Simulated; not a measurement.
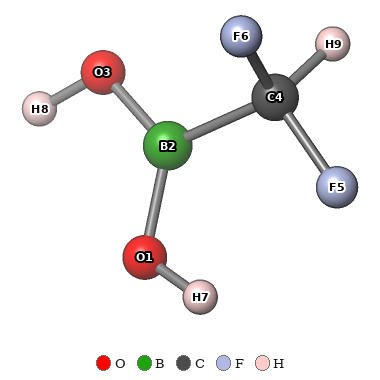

The system is CH3BF2O2, SMILES OB(O)C(F)F; the picture shows the reference structure. The first coordinate is: dihedral H7–O1–B2–C4; the second: dihedral C4–B2–O3–H8. Nothing is relaxed (all other coordinates rigid). Grid: 10 × 10 points. Energies are in kcal/mol, from the relaxed molecule at the same level. Method: RKS PBE0-D4/def2-SVP.

Its coordinates:

```xyz
9

O     1.1705   -0.7512   -0.8155
B     0.1588   -0.5326    0.0548
O    -0.2768   -1.4879    0.9009
C    -0.5565    0.9035    0.0899
F    -0.0929    1.6439   -0.9692
F    -0.2268    1.5665    1.2281
H     1.3411    0.0348   -1.3499
H     0.2301   -2.3047    0.8256
H    -1.6591    0.8814    0.0181
```

Range: dihedral H7–O1–B2–C4 from −180 to 144°; dihedral C4–B2–O3–H8 from −180 to 144°.

Q: What will the energy surface look like?

A: The lowest grid point is at dihedral H7–O1–B2–C4 = 0°, dihedral C4–B2–O3–H8 = −180°, 0.012 kcal/mol from the relaxed molecule at the same level. Some other grid points that lie below all their computed neighbours, which need not make them true minima: dihedral H7–O1–B2–C4 = 0°, dihedral C4–B2–O3–H8 = 0° (3.4 kcal/mol higher); dihedral H7–O1–B2–C4 = −180°, dihedral C4–B2–O3–H8 = 0° (4.2 kcal/mol higher); dihedral H7–O1–B2–C4 = −180°, dihedral C4–B2–O3–H8 = −180° (7.2 kcal/mol higher). The highest grid point, dihedral H7–O1–B2–C4 = −108°, dihedral C4–B2–O3–H8 = 108°, lies 26.5 kcal/mol above the lowest. At the lowest point F5···H7 is 2.19 Å, a hydrogen-bond distance.

```
dihedral C4–B2–O3–H8 ↓, dihedral H7–O1–B2–C4 →  −180  −144  −108   −72   −36     0    36    72   108   144
                                           144  10.0  14.2  19.0  16.6   8.3   4.0   9.0  16.2  16.9  11.9
                                           108  14.1  19.4  26.5  25.0  15.7  10.5  15.8  23.9  24.2  17.3
                                            72  13.1  18.0  26.1  26.1  17.2  11.3  15.8  24.0  24.6  17.3
                                            36   7.5  11.5  18.7  19.1  11.7   6.5  10.3  17.3  18.1  11.7
                                             0   4.2   8.1  14.3  14.1   7.4   3.4   7.5  13.9  13.9   7.7
                                           −36   6.5  11.0  17.5  16.5   9.1   5.5  10.8  17.9  17.1  10.0
                                           −72  11.8  16.5  23.8  22.9  14.4  10.0  16.0  24.6  24.3  16.2
                                          −108  12.9  16.5  23.4  22.8  14.3   9.3  14.6  23.5  24.7  17.7
                                          −144   9.2  11.6  16.6  15.6   8.0   3.2   7.6  15.6  17.8  13.0
                                          −180   7.2   9.9  13.7  11.7   4.2   0.0   4.4  11.5  13.3   9.5
```

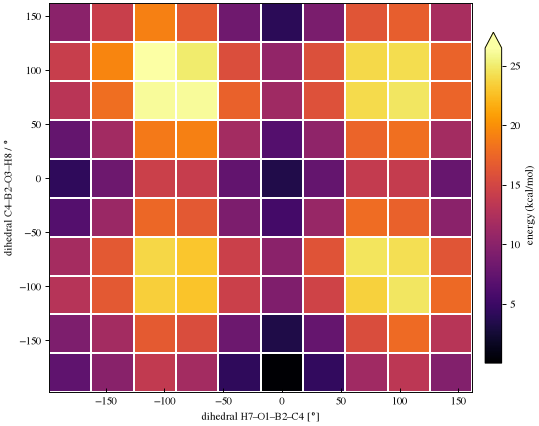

In the figure: one coloured cell a grid point, one colour for all values above the top of the scale.

The whole map (100 points run) took 7.7 min on 1 thread of Arm Neoverse V2, with other jobs on the host.
